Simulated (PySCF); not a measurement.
**C3H6ClGa: NMR shifts at several levels of theory**

How much do the NMR shifts of C3H6ClGa (`C=[C](C)[GaH][Cl]`) depend on the level of theory, and what does each level cost?

The runs use PySCF 2.14.0, with density-fitted response routines of our own; the level of theory stands in each step. All values are computed, except where a source is named. Atoms count from 0, in the outputs and in this text.

1 further run of the same task is left out (for a known fault of the program).

**1. The starting structure**

11 atoms, charge 0, multiplicity 1; geometry from: GFN2-xTB. The atoms were then displaced at random by about 0.01 Å, so the start is not that level's minimum.

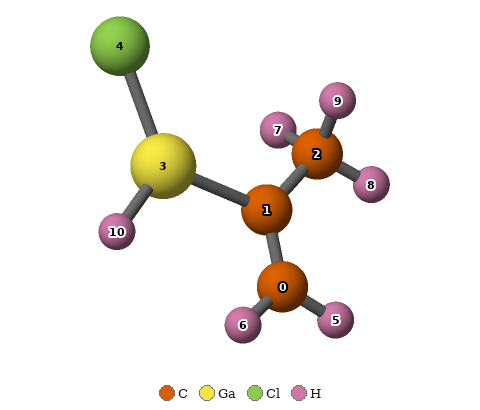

As it starts; carbon orange, gallium yellow, chlorine green, hydrogen pink, atoms numbered.

**2. Relaxing the molecule at PBE0-D3(BJ)/def2-SVP**

What the job is given:

```
{"job": {"xc": "PBE0", "basis": "def2-SVP", "d3": "d3bj", "grid": 1, "shake": 0.01, "kind": "geom"}, "charge": 0, "multiplicity": 1}
C     -0.524550     1.449360     0.069250
C     -0.186580     0.195850     0.026230
C     -1.114560    -0.963100     0.260400
Ga     1.809740    -0.132710    -0.388830
Cl     2.708030    -2.003260    -0.520720
H     -1.560030     1.800740     0.274590
H      0.190760     2.256790    -0.123000
H     -1.105970    -1.593300    -0.623690
H     -2.109780    -0.632800     0.524980
H     -0.713050    -1.571640     1.102840
H      2.644090     1.168250    -0.617710
```

The run is started by

```
$ OMP_NUM_THREADS=1 python probes_run.py task.json out
```

This one command runs all jobs of the session in turn.

Log:

```text
step   0  E = -2501.98503836  max force = 0.059709
step   1  E = -2501.99334196  max force = 0.014461
step   2  E = -2501.99498006  max force = 0.005625
step   3  E = -2501.99524171  max force = 0.003333
step   4  E = -2501.99542334  max force = 0.001499
step   5  E = -2501.99545554  max force = 0.001244
step   6  E = -2501.99542436  max force = 0.001185
step   7  E = -2501.99542809  max force = 0.000925
step   8  E = -2501.99544740  max force = 0.000538
step   9  E = -2501.99544495  max force = 0.000444
step  10  E = -2501.99545028  max force = 0.000381
step  11  E = -2501.99544720  max force = 0.000315
step  12  E = -2501.99545100  max force = 0.000249
step  13  E = -2501.99545324  max force = 0.000199
step  14  E = -2501.99545528  max force = 0.000168
optimisation converged
```

Run time: 92 s. Hardware: 1 thread of Arm Neoverse V2, shared host; peak memory 0.51 GiB.

Along the way:

| step | energy from step 0 (eV) | largest force component (eV/Å) |
| --- | --- | --- |
| 0 | 0.0000 | 3.0704 |
| 1 | -0.2260 | 0.7436 |
| 2 | -0.2705 | 0.2892 |
| 3 | -0.2776 | 0.1714 |
| 4 | -0.2826 | 0.0771 |
| 5 | -0.2835 | 0.0640 |
| 6 | -0.2826 | 0.0609 |
| 7 | -0.2827 | 0.0476 |
| 8 | -0.2832 | 0.0277 |
| 9 | -0.2832 | 0.0228 |
| 10 | -0.2833 | 0.0196 |
| 11 | -0.2832 | 0.0162 |
| 12 | -0.2833 | 0.0128 |
| 13 | -0.2834 | 0.0102 |
| 14 | -0.2835 | 0.0086 |

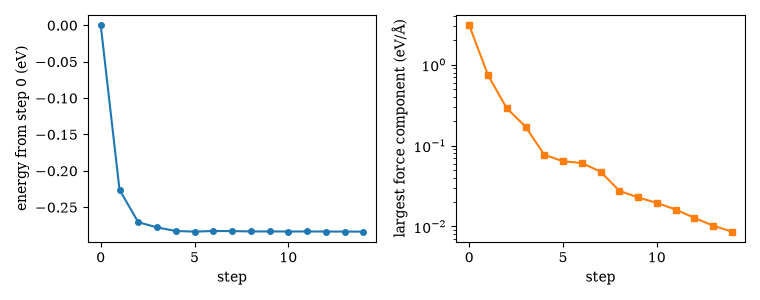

Energy and largest force along the relaxation.

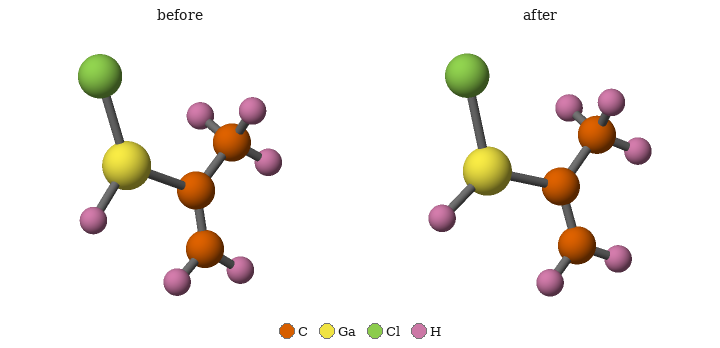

The geometry before (left) and after (right).

Close pairs (by a distance rule), those that changed most:

| bond | before (Å) | after (Å) | change (Å) |
| --- | --- | --- | --- |
| C1–Ga3 | 2.065 | 1.947 | -0.118 |
| Ga3–Cl4 | 2.079 | 2.163 | +0.084 |
| C0–C1 | 1.299 | 1.343 | +0.044 |
| C2–H8 | 1.081 | 1.102 | +0.020 |
| C2–H7 | 1.086 | 1.102 | +0.016 |
| C0–H5 | 1.113 | 1.099 | -0.014 |
| C2–H9 | 1.114 | 1.102 | -0.012 |
| C1–C2 | 1.503 | 1.498 | -0.005 |

The final coordinates are the input of the step that follows.

| at the end point | value |
| --- | --- |
| point group (found at 0.08 Å tolerance) | C1 |
| rotational constants (GHz, main isotopes) | 4.666, 1.664, 1.237 |
| dipole moment (D) | 2.33 |

**3. Shielding tensors: PBE0/pcSseg-2**

What the job is given:

```
{"job": {"kind": "nmr", "xc": "PBE0", "basis": "pcSseg-2", "pop": false}, "charge": 0, "multiplicity": 1}
C     -0.615232     1.465011     0.163864
C     -0.140633     0.216172     0.025990
C     -0.941530    -1.004931     0.361443
Ga     1.690937     0.064462    -0.617287
Cl     2.483587    -1.947703    -0.657520
H     -1.630184     1.659998     0.537167
H     -0.019581     2.350003    -0.086856
H     -1.062923    -1.654309    -0.520872
H     -1.943375    -0.747693     0.741032
H     -0.429909    -1.621023     1.118408
H      2.650627     1.200441    -1.087440
```

Method: GIAO PBE0/pcSseg-2 NMR shielding, non-relativistic, gas phase.

Log:

```text
coarse grid: 44104 points
cycle   1  E = -2502.4524750173  dE = -2.645e-01  |g| = 1.180e+00  |ddm| = 2.378e+00
cycle   2  E = -2502.3283013620  dE =  1.242e-01  |g| = 1.641e+00  |ddm| = 1.087e+00
cycle   3  E = -2502.5661601184  dE = -2.379e-01  |g| = 9.730e-02  |ddm| = 6.660e-01
cycle   4  E = -2502.5668619893  dE = -7.019e-04  |g| = 3.355e-02  |ddm| = 7.316e-02
cycle   5  E = -2502.5671085154  dE = -2.465e-04  |g| = 7.881e-03  |ddm| = 2.999e-02
cycle   6  E = -2502.5671192536  dE = -1.074e-05  |g| = 4.629e-03  |ddm| = 7.899e-03
cycle   7  E = -2502.5671243646  dE = -5.111e-06  |g| = 8.359e-04  |ddm| = 3.203e-03
final grid: 90896 points
cycle   8  E = -2502.5671320940  dE =  1.167e-07  |g| = 1.181e-03  |ddm| = 3.027e-03
cycle   9  E = -2502.5671313843  dE =  7.097e-07  |g| = 2.033e-03  |ddm| = 2.169e-03
cycle  10  E = -2502.5671324505  dE = -1.066e-06  |g| = 2.016e-04  |ddm| = 1.365e-03
cycle  11  E = -2502.5671324594  dE = -8.860e-09  |g| = 1.771e-05  |ddm| = 1.421e-04
cycle  12  E = -2502.5671324594  dE = -7.913e-11  |g| = 3.921e-06  |ddm| = 1.707e-05
converged SCF energy = -2502.5671324594

GIAO shielding tensors (ppm)
atom      isotropic    diamagn.    paramagn.     s11        s22        s33       span
  0 C       38.927     253.686    -214.759    -80.959     56.679    141.061    222.020
  1 C       13.566     249.219    -235.653    -95.972    -26.884    163.555    259.527
  2 C      156.257     239.895     -83.638    143.291    143.713    181.768     38.477
  3 Ga    1283.816    2640.598   -1356.783   1189.798   1251.099   1410.550    220.752
  4 Cl     857.273    1148.919    -291.646    594.070    927.558   1050.190    456.119
  5 H       24.751      30.484      -5.733     21.821     24.297     28.136      6.315
  6 H       25.307      31.098      -5.791     21.789     23.407     30.724      8.935
  7 H       29.047      28.901       0.146     24.913     28.678     33.550      8.637
  8 H       29.288      29.011       0.277     25.738     27.844     34.284      8.546
  9 H       28.927      28.981      -0.054     24.516     29.140     33.125      8.610
 10 H       25.265      28.019      -2.754     19.346     20.043     36.407     17.060
```

Run time: 48 s. Hardware: 1 thread of Arm Neoverse V2, shared host; peak memory 1.3 GiB.

The references, computed at this level on geometries of the same kind, shield at (ppm): 1H TMS 31.25, 13C TMS 184.1, 71Ga GaH4- 1718, 35Cl HCl 941. Their shielding less the atom's gives the shift. The references are single molecules in the gas phase. Shifts against hydride references such as AlH4− lie on their own scale. Atoms listed in one row are averaged.

| atoms | environment | σ (ppm) | δ (ppm) |
| --- | --- | --- | --- |
| C1 | fully substituted alkene carbon | 13.6 | 170.6 |
| C0 | terminal =CH2 carbon | 38.9 | 145.2 |
| C2 | allylic methyl carbon | 156.3 | 27.9 |
| H5 | hydrogen on a terminal =CH2 carbon | 24.75 | 6.49 |
| H10 | hydrogen on a Ga bonded to C, Cl | 25.27 | 5.98 |
| H6 | hydrogen on a terminal =CH2 carbon | 25.31 | 5.94 |
| H7, H8, H9 | hydrogen on an allylic methyl carbon | 29.09 | 2.16 |
| Ga3 | Ga bonded to C, Cl, H | 1284 | 434 |
| Cl4 | chlorine bonded to Ga | 857 | 84 |

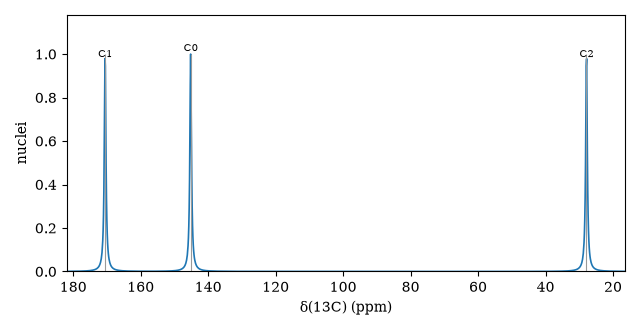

13C lines at the computed shifts, without couplings. Lines are broadened to a width of 0.57 ppm (Lorentzian).

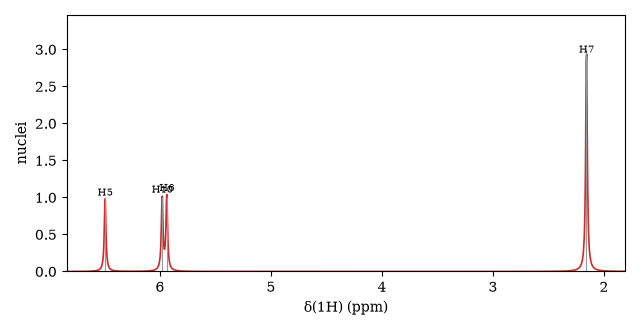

1H lines at the computed shifts, without couplings. Lines are broadened to a width of 0.02 ppm (Lorentzian).

**4. Nuclear shieldings: mPW1PW91/pcSseg-2**

The job, as its differences from that of step 3:

```diff
@@ -1,2 +1,2 @@
-{"job": {"kind": "nmr", "xc": "PBE0", "basis": "pcSseg-2", "pop": false}, "charge": 0, "multiplicity": 1}
+{"job": {"kind": "nmr", "xc": "mPW1PW91", "basis": "pcSseg-2", "pop": false}, "charge": 0, "multiplicity": 1}
 C     -0.615232     1.465011     0.163864
```

With the program's defaults for keys left out, this is: GIAO mPW1PW91/pcSseg-2 NMR shielding, non-relativistic, gas phase.

Log:

```text
coarse grid: 44104 points
cycle   1  E = -2503.1584615754  dE = -2.627e-01  |g| = 1.166e+00  |ddm| = 2.366e+00
cycle   2  E = -2503.0356306216  dE =  1.228e-01  |g| = 1.626e+00  |ddm| = 1.093e+00
cycle   3  E = -2503.2716559305  dE = -2.360e-01  |g| = 9.781e-02  |ddm| = 6.672e-01
cycle   4  E = -2503.2723510859  dE = -6.952e-04  |g| = 3.477e-02  |ddm| = 7.358e-02
cycle   5  E = -2503.2726141235  dE = -2.630e-04  |g| = 7.648e-03  |ddm| = 3.030e-02
cycle   6  E = -2503.2726240212  dE = -9.898e-06  |g| = 4.620e-03  |ddm| = 7.798e-03
cycle   7  E = -2503.2726291044  dE = -5.083e-06  |g| = 8.754e-04  |ddm| = 3.260e-03
final grid: 90896 points
cycle   8  E = -2503.2726226588  dE =  1.471e-07  |g| = 1.268e-03  |ddm| = 3.230e-03
cycle   9  E = -2503.2726218154  dE =  8.434e-07  |g| = 2.205e-03  |ddm| = 2.360e-03
cycle  10  E = -2503.2726230726  dE = -1.257e-06  |g| = 2.043e-04  |ddm| = 1.476e-03
cycle  11  E = -2503.2726230816  dE = -9.039e-09  |g| = 1.867e-05  |ddm| = 1.466e-04
cycle  12  E = -2503.2726230817  dE = -8.822e-11  |g| = 4.507e-06  |ddm| = 1.862e-05
converged SCF energy = -2503.2726230817

GIAO shielding tensors (ppm)
atom      isotropic    diamagn.    paramagn.     s11        s22        s33       span
  0 C       38.298     253.845    -215.547    -82.017     56.265    140.648    222.665
  1 C       12.955     248.629    -235.674    -96.788    -27.076    162.730    259.517
  2 C      155.642     240.389     -84.747    142.785    143.220    180.922     38.138
  3 Ga    1279.263    2641.053   -1361.789   1184.504   1247.605   1405.681    221.176
  4 Cl     856.616    1149.177    -292.561    592.691    928.954   1048.203    455.512
  5 H       24.825      30.507      -5.683     21.895     24.350     28.230      6.335
  6 H       25.369      31.067      -5.698     21.855     23.471     30.781      8.926
  7 H       29.102      28.944       0.158     24.984     28.740     33.581      8.596
  8 H       29.340      29.073       0.267     25.783     27.913     34.324      8.541
  9 H       28.982      29.023      -0.041     24.588     29.201     33.158      8.571
 10 H       25.319      28.069      -2.750     19.404     20.099     36.455     17.050
```

It took 46 s on 1 thread of Arm Neoverse V2, shared host; peak memory 1.2 GiB.

Key values: δ C1 170.6, C0 145.2, C2 27.9, Ga3 431, H5 6.47, H10 5.97 ppm.

**5. NMR shieldings: WP04/pcSseg-2**

The job, as its differences from that of step 4:

```diff
@@ -1,2 +1,2 @@
-{"job": {"kind": "nmr", "xc": "mPW1PW91", "basis": "pcSseg-2", "pop": false}, "charge": 0, "multiplicity": 1}
+{"job": {"kind": "nmr", "xc": "WP04", "basis": "pcSseg-2", "pop": false}, "charge": 0, "multiplicity": 1}
 C     -0.615232     1.465011     0.163864
```

With the program's defaults for keys left out, this is: GIAO WP04/pcSseg-2 NMR shielding, non-relativistic, gas phase.

Log:

```text
coarse grid: 44104 points
cycle   1  E = -2520.9080733439  dE = -2.999e-01  |g| = 8.088e-01  |ddm| = 2.333e+00
cycle   2  E = -2520.7416305333  dE =  1.664e-01  |g| = 1.146e+00  |ddm| = 1.437e+00
cycle   3  E = -2521.0422772497  dE = -3.006e-01  |g| = 1.842e-01  |ddm| = 9.210e-01
cycle   4  E = -2521.0459255503  dE = -3.648e-03  |g| = 7.571e-02  |ddm| = 1.190e-01
cycle   5  E = -2521.0465721911  dE = -6.466e-04  |g| = 1.423e-02  |ddm| = 4.399e-02
cycle   6  E = -2521.0466138042  dE = -4.161e-05  |g| = 8.339e-03  |ddm| = 1.702e-02
cycle   7  E = -2521.0466308321  dE = -1.703e-05  |g| = 2.486e-03  |ddm| = 6.460e-03
cycle   8  E = -2521.0466321352  dE = -1.303e-06  |g| = 4.778e-04  |ddm| = 1.805e-03
final grid: 90896 points
cycle   9  E = -2521.0466278708  dE = -1.290e-07  |g| = 6.505e-04  |ddm| = 3.884e-03
cycle  10  E = -2521.0466276605  dE =  2.103e-07  |g| = 1.114e-03  |ddm| = 1.258e-03
cycle  11  E = -2521.0466279633  dE = -3.028e-07  |g| = 1.978e-04  |ddm| = 8.040e-04
cycle  12  E = -2521.0466279734  dE = -1.004e-08  |g| = 3.020e-05  |ddm| = 1.603e-04
cycle  13  E = -2521.0466279736  dE = -2.428e-10  |g| = 8.342e-06  |ddm| = 2.873e-05
converged SCF energy = -2521.0466279736

GIAO shielding tensors (ppm)
atom      isotropic    diamagn.    paramagn.     s11        s22        s33       span
  0 C       29.538     254.002    -224.464    -91.909     49.353    131.170    223.079
  1 C        2.076     249.986    -247.910   -106.883    -34.896    148.008    254.891
  2 C      143.799     240.261     -96.462    131.406    131.779    168.213     36.807
  3 Ga    1311.594    2646.243   -1334.649   1226.913   1267.947   1439.924    213.011
  4 Cl     858.967    1153.325    -294.358    608.272    961.015   1007.612    399.339
  5 H       25.515      30.935      -5.421     22.658     24.900     28.987      6.329
  6 H       25.981      31.335      -5.354     22.588     24.179     31.176      8.588
  7 H       29.501      29.658      -0.156     25.657     29.223     33.623      7.966
  8 H       29.718      29.842      -0.124     26.297     28.409     34.449      8.151
  9 H       29.390      29.721      -0.331     25.284     29.664     33.222      7.939
 10 H       26.290      28.699      -2.409     20.367     21.188     37.316     16.949
```

Run time: 51 s. Hardware: 1 thread of Arm Neoverse V2, shared host; peak memory 1.2 GiB.

Key values: δ C1 170.0, C0 142.6, C2 28.3, Ga3 355, H5 6.10, H6 5.63 ppm.

**6. Nuclear shieldings: B97-2/pcSseg-2**

The job, as its differences from that of step 5:

```diff
@@ -1,2 +1,2 @@
-{"job": {"kind": "nmr", "xc": "WP04", "basis": "pcSseg-2", "pop": false}, "charge": 0, "multiplicity": 1}
+{"job": {"kind": "nmr", "xc": "B97-2", "basis": "pcSseg-2", "pop": false}, "charge": 0, "multiplicity": 1}
 C     -0.615232     1.465011     0.163864
```

Level: GIAO B97-2/pcSseg-2 NMR shielding, non-relativistic, gas phase.

Log:

```text
coarse grid: 44104 points
cycle   1  E = -2503.5065992593  dE = -2.865e-01  |g| = 1.033e+00  |ddm| = 2.367e+00
cycle   2  E = -2503.3917119970  dE =  1.149e-01  |g| = 1.455e+00  |ddm| = 1.082e+00
cycle   3  E = -2503.6071057042  dE = -2.154e-01  |g| = 1.085e-01  |ddm| = 6.680e-01
cycle   4  E = -2503.6079551215  dE = -8.494e-04  |g| = 3.987e-02  |ddm| = 7.863e-02
cycle   5  E = -2503.6082912915  dE = -3.362e-04  |g| = 7.542e-03  |ddm| = 3.268e-02
cycle   6  E = -2503.6083006968  dE = -9.405e-06  |g| = 4.764e-03  |ddm| = 8.075e-03
cycle   7  E = -2503.6083061076  dE = -5.411e-06  |g| = 1.074e-03  |ddm| = 3.511e-03
final grid: 90896 points
cycle   8  E = -2503.6082930372  dE =  3.834e-07  |g| = 1.714e-03  |ddm| = 3.281e-03
cycle   9  E = -2503.6082911985  dE =  1.839e-06  |g| = 3.144e-03  |ddm| = 3.284e-03
cycle  10  E = -2503.6082938020  dE = -2.604e-06  |g| = 2.725e-04  |ddm| = 2.112e-03
cycle  11  E = -2503.6082938178  dE = -1.580e-08  |g| = 2.181e-05  |ddm| = 1.943e-04
cycle  12  E = -2503.6082938179  dE = -1.155e-10  |g| = 5.661e-06  |ddm| = 2.160e-05
converged SCF energy = -2503.6082938179

GIAO shielding tensors (ppm)
atom      isotropic    diamagn.    paramagn.     s11        s22        s33       span
  0 C       41.802     254.082    -212.279    -75.178     59.857    140.727    215.905
  1 C       16.618     249.648    -233.030    -89.536    -22.644    162.035    251.570
  2 C      155.594     240.544     -84.949    142.922    143.304    180.557     37.636
  3 Ga    1293.552    2641.789   -1348.236   1201.594   1257.284   1421.778    220.184
  4 Cl     860.623    1149.564    -288.941    603.416    934.370   1044.084    440.668
  5 H       24.930      30.577      -5.647     22.041     24.456     28.292      6.251
  6 H       25.480      31.157      -5.677     22.031     23.577     30.831      8.800
  7 H       29.159      29.015       0.144     25.078     28.801     33.600      8.522
  8 H       29.407      29.086       0.320     25.900     27.985     34.335      8.435
  9 H       29.040      29.095      -0.055     24.683     29.260     33.177      8.494
 10 H       25.451      28.201      -2.750     19.546     20.247     36.559     17.013
```

Run time: 53 s. Hardware: 1 thread of Arm Neoverse V2, shared host; peak memory 1.2 GiB.

Key values: δ C1 166.8, C0 141.7, C2 27.9, Ga3 420, H5 6.43, H10 5.91 ppm.

**7. NMR shieldings: BHandHLYP/pcSseg-2**

The job, as its differences from that of step 6:

```diff
@@ -1,2 +1,2 @@
-{"job": {"kind": "nmr", "xc": "B97-2", "basis": "pcSseg-2", "pop": false}, "charge": 0, "multiplicity": 1}
+{"job": {"kind": "nmr", "xc": "BHandHLYP", "basis": "pcSseg-2", "pop": false}, "charge": 0, "multiplicity": 1}
 C     -0.615232     1.465011     0.163864
```

With the program's defaults for keys left out, this is: GIAO BHandHLYP/pcSseg-2 NMR shielding, non-relativistic, gas phase.

Log:

```text
coarse grid: 44104 points
cycle   1  E = -2502.9305222351  dE = -2.133e-01  |g| = 9.431e-01  |ddm| = 2.298e+00
cycle   2  E = -2502.9190149382  dE =  1.151e-02  |g| = 1.086e+00  |ddm| = 8.448e-01
cycle   3  E = -2503.0110490259  dE = -9.203e-02  |g| = 7.425e-02  |ddm| = 3.961e-01
cycle   4  E = -2503.0114209698  dE = -3.719e-04  |g| = 2.851e-02  |ddm| = 5.307e-02
cycle   5  E = -2503.0116059579  dE = -1.850e-04  |g| = 3.664e-03  |ddm| = 2.608e-02
cycle   6  E = -2503.0116094475  dE = -3.490e-06  |g| = 2.251e-03  |ddm| = 5.927e-03
final grid: 90896 points
cycle   7  E = -2503.0116049063  dE =  6.707e-07  |g| = 2.844e-03  |ddm| = 3.942e-03
cycle   8  E = -2503.0116034117  dE =  1.495e-06  |g| = 3.783e-03  |ddm| = 4.401e-03
cycle   9  E = -2503.0116068884  dE = -3.477e-06  |g| = 1.160e-04  |ddm| = 2.528e-03
cycle  10  E = -2503.0116068911  dE = -2.628e-09  |g| = 2.224e-05  |ddm| = 9.065e-05
cycle  11  E = -2503.0116068912  dE = -1.633e-10  |g| = 1.321e-05  |ddm| = 3.418e-05
converged SCF energy = -2503.0116068912

GIAO shielding tensors (ppm)
atom      isotropic    diamagn.    paramagn.     s11        s22        s33       span
  0 C       38.793     251.984    -213.191    -88.616     62.833    142.162    230.778
  1 C       12.839     249.413    -236.575   -103.600    -25.983    168.099    271.699
  2 C      157.289     236.152     -78.863    144.682    145.289    181.896     37.214
  3 Ga    1341.556    2639.866   -1298.310   1237.842   1300.710   1486.116    248.273
  4 Cl     888.950    1149.298    -260.347    643.278    953.471   1070.101    426.822
  5 H       25.028      30.681      -5.653     22.032     24.356     28.694      6.662
  6 H       25.616      31.310      -5.694     22.046     23.567     31.235      9.189
  7 H       29.301      28.940       0.361     25.149     28.910     33.844      8.695
  8 H       29.474      29.120       0.353     25.785     28.092     34.544      8.758
  9 H       29.184      29.010       0.174     24.753     29.376     33.422      8.669
 10 H       25.772      28.092      -2.320     19.687     20.678     36.952     17.266
```

It took 44 s on 1 thread of Arm Neoverse V2, shared host; peak memory 1.2 GiB.

Key values: δ C1 171.4, C0 145.5, C2 27.0, Ga3 404, H5 6.42, H6 5.83 ppm.

**8. NMR shieldings: CAM-B3LYP/pcSseg-2**

The job, as its differences from that of step 7:

```diff
@@ -1,2 +1,2 @@
-{"job": {"kind": "nmr", "xc": "BHandHLYP", "basis": "pcSseg-2", "pop": false}, "charge": 0, "multiplicity": 1}
+{"job": {"kind": "nmr", "xc": "CAM-B3LYP", "basis": "pcSseg-2", "pop": false}, "charge": 0, "multiplicity": 1}
 C     -0.615232     1.465011     0.163864
```

With the program's defaults for keys left out, this is: GIAO CAM-B3LYP/pcSseg-2 NMR shielding, non-relativistic, gas phase.

Log:

```text
coarse grid: 44104 points
cycle   1  E = -2503.0852244900  dE = -2.106e-01  |g| = 1.163e+00  |ddm| = 2.292e+00
cycle   2  E = -2503.0305217396  dE =  5.470e-02  |g| = 1.493e+00  |ddm| = 9.555e-01
cycle   3  E = -2503.1904871845  dE = -1.600e-01  |g| = 8.986e-02  |ddm| = 4.858e-01
cycle   4  E = -2503.1909748516  dE = -4.877e-04  |g| = 3.585e-02  |ddm| = 6.511e-02
cycle   5  E = -2503.1912636657  dE = -2.888e-04  |g| = 3.621e-03  |ddm| = 3.036e-02
cycle   6  E = -2503.1912676105  dE = -3.945e-06  |g| = 2.681e-03  |ddm| = 7.629e-03
final grid: 90896 points
cycle   7  E = -2503.1912547161  dE =  1.120e-06  |g| = 3.564e-03  |ddm| = 4.693e-03
cycle   8  E = -2503.1912520163  dE =  2.700e-06  |g| = 4.966e-03  |ddm| = 5.392e-03
cycle   9  E = -2503.1912576947  dE = -5.678e-06  |g| = 1.790e-04  |ddm| = 3.126e-03
cycle  10  E = -2503.1912576997  dE = -4.997e-09  |g| = 3.308e-05  |ddm| = 1.189e-04
cycle  11  E = -2503.1912577000  dE = -3.183e-10  |g| = 2.370e-05  |ddm| = 5.275e-05
converged SCF energy = -2503.1912577000

GIAO shielding tensors (ppm)
atom      isotropic    diamagn.    paramagn.     s11        s22        s33       span
  0 C       35.837     251.376    -215.539    -88.824     56.385    139.950    228.773
  1 C        8.154     248.766    -240.612   -106.653    -32.258    163.373    270.026
  2 C      155.503     235.501     -79.998    142.067    143.169    181.273     39.206
  3 Ga    1247.733    2639.999   -1392.266   1130.128   1234.339   1378.732    248.604
  4 Cl     853.782    1149.166    -295.384    581.404    926.162   1053.779    472.376
  5 H       24.892      30.672      -5.780     21.960     24.382     28.332      6.372
  6 H       25.468      31.262      -5.793     21.939     23.571     30.895      8.955
  7 H       29.177      28.937       0.240     25.078     28.844     33.609      8.531
  8 H       29.377      29.257       0.120     25.779     28.033     34.319      8.541
  9 H       29.058      29.008       0.050     24.680     29.308     33.185      8.505
 10 H       25.377      27.771      -2.395     19.429     20.224     36.477     17.048
```

Run time: 78 s. Hardware: 1 thread of Arm Neoverse V2, shared host; peak memory 1.4 GiB.

Key values: δ C1 174.4, C0 146.7, C2 27.1, Ga3 458, H5 6.45, H10 5.96 ppm.

(Part 1 of 2 ends here.)
